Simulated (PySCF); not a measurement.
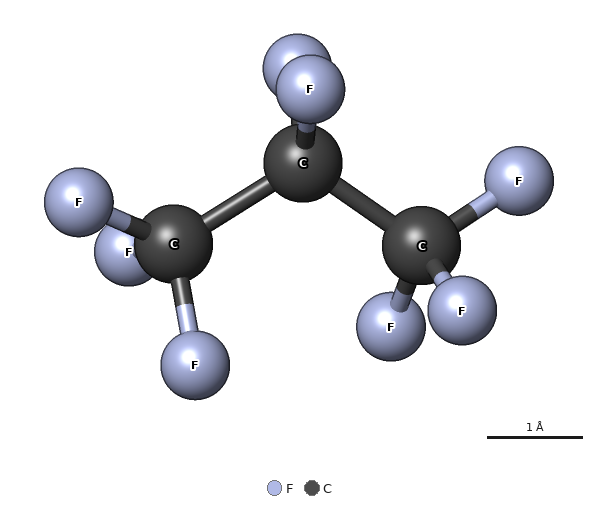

**Figure 1.** The input geometry (ball-and-stick view, seen at a tilt). Bond lengths as drawn: C–C 1.54 to 1.61 Å and C–F 1.27 to 1.39 Å.

# NMR shielding calculation of C$_{3}$F$_{8}$

C$_{3}$F$_{8}$ (perfluoropropane), SMILES FC(F)(F)C(F)(F)C(F)(F)F, computed with GIAO PBE0/pcSseg-1 NMR shielding, non-relativistic, gas phase (PySCF 2.14.0).

The geometry comes from this level: GFN2-xTB, MD frame at 250 fs, 600 K. It belongs to a series of runs on one base structure; here: MD frame at 250 fs, 600 K. Figures and captions count atoms from 1; the log counts them from 0 in places.

## Input file
```
{"job": {"kind": "nmr", "xc": "PBE0", "basis": "pcSseg-1", "pop": false}, "charge": 0, "multiplicity": 1}
F      1.239500    -0.277800    -1.596700
C      1.111000    -0.355000    -0.218900
F      1.213200     0.917100     0.230400
F      2.186400    -0.996800     0.285600
C     -0.297600    -0.979200     0.261600
F     -0.211100    -1.797600     1.387900
F     -0.651700    -1.915600    -0.661800
C     -1.401200     0.096100     0.342800
F     -1.196400     0.940400    -0.669600
F     -2.600200    -0.382000     0.211700
F     -1.442200     0.783700     1.404400
```

The first line tells a small driver script what to run in PySCF; the rest is the geometry in Å.

Hardware: 1 CPU thread, shared host.

Launched with:
```bash
OMP_NUM_THREADS=1 python <driver script> task.json out
```

## Output
```
coarse grid: 11952 points
cycle   1  E = -911.6107704506  dE =  2.072e+00  |g| = 1.474e+00  |ddm| = 2.943e+00
cycle   2  E = -910.9271358140  dE =  6.836e-01  |g| = 2.624e+00  |ddm| = 1.990e+00
cycle   3  E = -911.9767763443  dE = -1.050e+00  |g| = 1.268e-01  |ddm| = 1.308e+00
cycle   4  E = -911.9778945264  dE = -1.118e-03  |g| = 9.804e-02  |ddm| = 1.085e-01
cycle   5  E = -911.9792999905  dE = -1.405e-03  |g| = 1.275e-02  |ddm| = 5.241e-02
cycle   6  E = -911.9793206240  dE = -2.063e-05  |g| = 3.822e-03  |ddm| = 8.472e-03
cycle   7  E = -911.9793228086  dE = -2.185e-06  |g| = 1.070e-03  |ddm| = 2.675e-03
final grid: 126456 points
cycle   8  E = -912.0942004999  dE = -6.700e-05  |g| = 8.013e-03  |ddm| = 2.321e-02
cycle   9  E = -912.0941859379  dE =  1.456e-05  |g| = 1.285e-02  |ddm| = 1.105e-02
cycle  10  E = -912.0942118678  dE = -2.593e-05  |g| = 5.063e-04  |ddm| = 6.154e-03
cycle  11  E = -912.0942119012  dE = -3.344e-08  |g| = 2.962e-04  |ddm| = 4.759e-04
cycle  12  E = -912.0942119124  dE = -1.121e-08  |g| = 9.885e-05  |ddm| = 1.892e-04
cycle  13  E = -912.0942119139  dE = -1.426e-09  |g| = 1.329e-05  |ddm| = 6.070e-05
cycle  14  E = -912.0942119139  dE = -2.319e-11  |g| = 4.173e-06  |ddm| = 9.869e-06
```

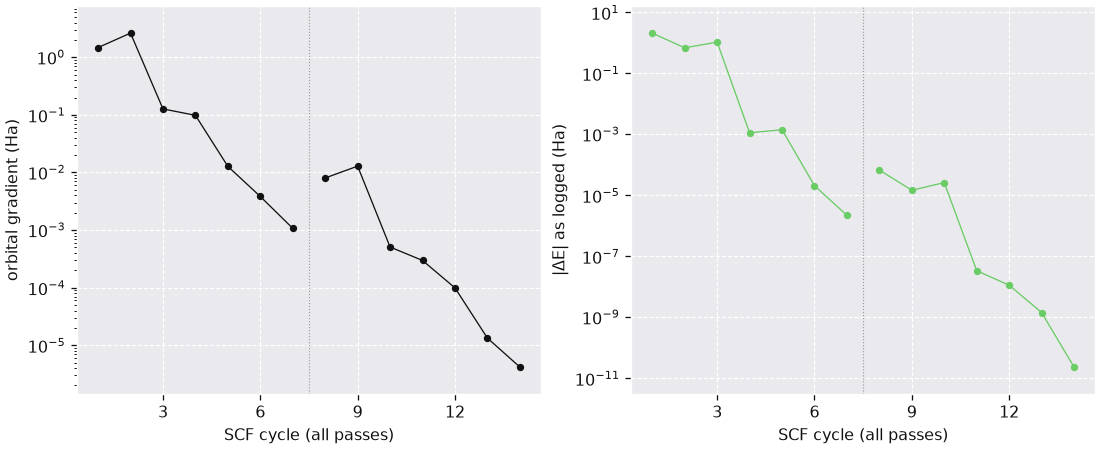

**Figure 2.** Convergence of the self-consistent field: orbital gradient and size of the energy change against the SCF cycle. The dotted line marks the change from a coarse to the final integration grid. The first 7 cycles use a coarse grid, the final grid takes over at cycle 8, and the field converges after 14 cycles in all.

```
converged SCF energy = -912.0942119139

GIAO shielding tensors (ppm)
atom      isotropic    diamagn.    paramagn.     s11        s22        s33       span
  0 F      216.487     471.669    -255.182    121.111    185.180    343.169    222.058
  1 C       48.708     239.342    -190.635     37.615     50.431     58.077     20.462
  2 F      237.483     474.282    -236.799    155.156    229.805    327.489    172.332
  3 F      244.066     468.772    -224.706    160.604    237.887    333.706    173.102
  4 C       62.505     242.439    -179.934     50.026     61.504     75.985     25.959
  5 F      270.525     469.255    -198.730    153.555    298.406    359.615    206.060
  6 F      287.310     469.352    -182.042    180.090    334.573    347.267    167.177
  7 C       68.105     237.546    -169.442     55.892     70.878     77.543     21.651
  8 F      255.969     474.938    -218.969    183.880    239.776    344.251    160.371
  9 F      272.657     467.110    -194.453    209.633    267.470    340.868    131.235
 10 F      280.758     469.507    -188.749    226.651    294.528    321.095     94.445
```

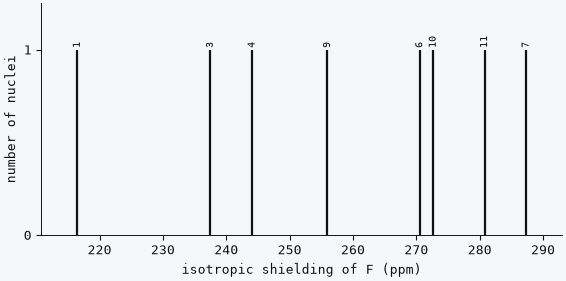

**Figure 3.** Isotropic shieldings of the fluorine nuclei in this fixed geometry, labelled by atom number; shielding grows to the right, so chemical shift grows to the left. The least shielded is F1 (216.5 ppm), the most shielded F7 (287.3 ppm).

## Results in brief

- outcome: converged
- total energy: −912.094212 hartree
- HOMO: −11.31 eV
- LUMO: −0.43 eV
- dipole moment: 0.53 D
- isotropic shielding, F: 216.5 to 287.3 ppm
- isotropic shielding, C: 48.7 to 68.1 ppm
- wall time: 84 s
- peak memory: 0.85 GiB

Hardware: one thread of Intel Xeon at 2.5 GHz. The machine was shared with other jobs.
